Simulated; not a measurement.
# Chains of the group 15 and 16 elements under several functionals

How do the functionals order the bond lengths of atomic chains, and do they agree on which chains are magnetic?

Set-up. Plane waves with PAW datasets at the program's default cutoffs, Fermi-Dirac smearing of 0.05 eV, chains in boxes 7.5 Å wide or more, moments seeded when the perfect chain is relaxed. One atom a cell; each functional relaxes the period from the same start. Changes are against PBE.

The runs side by side:

```
element  PBE bond (Å)  LDA (%)  PBEsol (%)  RPBE (%)  r2SCAN (%)  moment PBE (μB)   LDA  r2SCAN
      P          2.10     −0.9        −0.4      +0.4           -             0.00  0.00       -
     As          2.33     −1.9        −1.2      +1.0           -             0.00  0.00       -
     Bi          2.86     −2.0           -      +0.8        −0.8             0.00  0.00    0.00
     Te          2.75     −1.6           -      +0.7        −0.5             0.00  0.00    0.00
```

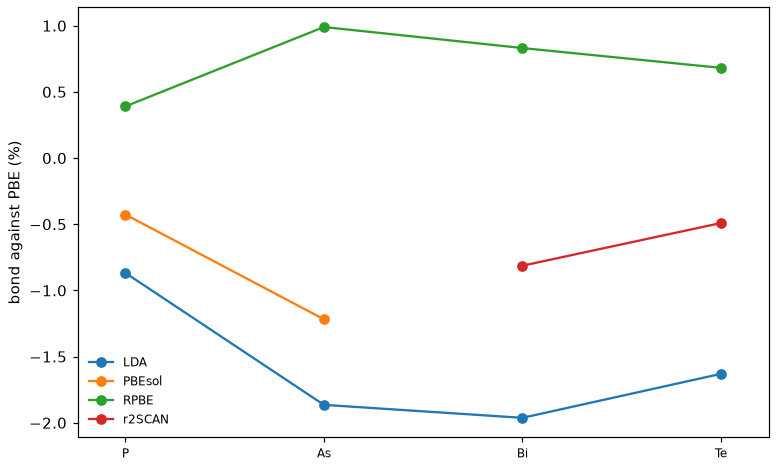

Change of the bond against PBE.

**Reading.** Over functionals run on four chains or more, the median change against PBE is −1.7 % under LDA and +0.8 % under RPBE. LDA gives the shortest bond for 4 of 4 elements and RPBE a longer one than PBE for 4. No chain in the table keeps a moment under any of them.

What the numbers leave out: One atom a cell allows parallel or no moments and even bonds alone, which need not be the ground state. One start a run; chains whose period differed by over 12 % between LDA, PBE and RPBE, a sign of unlike minima, are left out. A dash marks a functional that was not run for that element. Runs on some systems are kept out of this data set and are not in the table, so it may lack members of the series.

Measured cost of this study's runs, whether or not they are used above (cell relaxation, 1 atom), on shared hosts:

| level | formula | k-mesh | cutoff | hardware | runs | wall time |
| --- | --- | --- | --- | --- | --- | --- |
| PBE, spin-polarised | P; As; Te | 1×1×32 to 1×1×41 | 420 eV | 4 threads of Arm Neoverse V2 | 3 | 4 to 5.9 s each |
| RPBE, spin-polarised | P; As; Te | 1×1×32 to 1×1×41 | 420 eV | 4 threads of Arm Neoverse V2 | 3 | 4 to 6.3 s each |
| PBEsol, spin-polarised | P; As | 1×1×37 to 1×1×41 | 420 eV | 4 threads of Arm Neoverse V2 | 2 | 3.6 to 4.5 s each |
| LDA, spin-polarised | P; As; Te | 1×1×32 to 1×1×41 | 420 eV | 4 threads of Arm Neoverse V2 | 3 | 3.2 to 5.2 s each |
| PBE, spin-polarised | Bi | 1×1×30 | 420 eV | 4 threads of Arm Neoverse V1 | 1 | 7 s |
| LDA, spin-polarised | Bi | 1×1×30 | 420 eV | 4 threads of Arm Neoverse V1 | 1 | 5.1 s |
| r2SCAN, spin-polarised | Bi | 1×1×30 | 500 eV | 4 threads of Arm Neoverse V1 | 1 | 21 s |
| RPBE, spin-polarised | Bi | 1×1×30 | 420 eV | 4 threads of Arm Neoverse V1 | 1 | 6.6 s |
| r2SCAN, spin-polarised | Te | 1×1×32 | 500 eV | 4 threads of Arm Neoverse V2 | 1 | 20 s |

[Logs are printed without paths, hosts, clocks, repeated set-up lines and the standing remarks that a program may print on its own settings, such as how far it seeks lower states.]
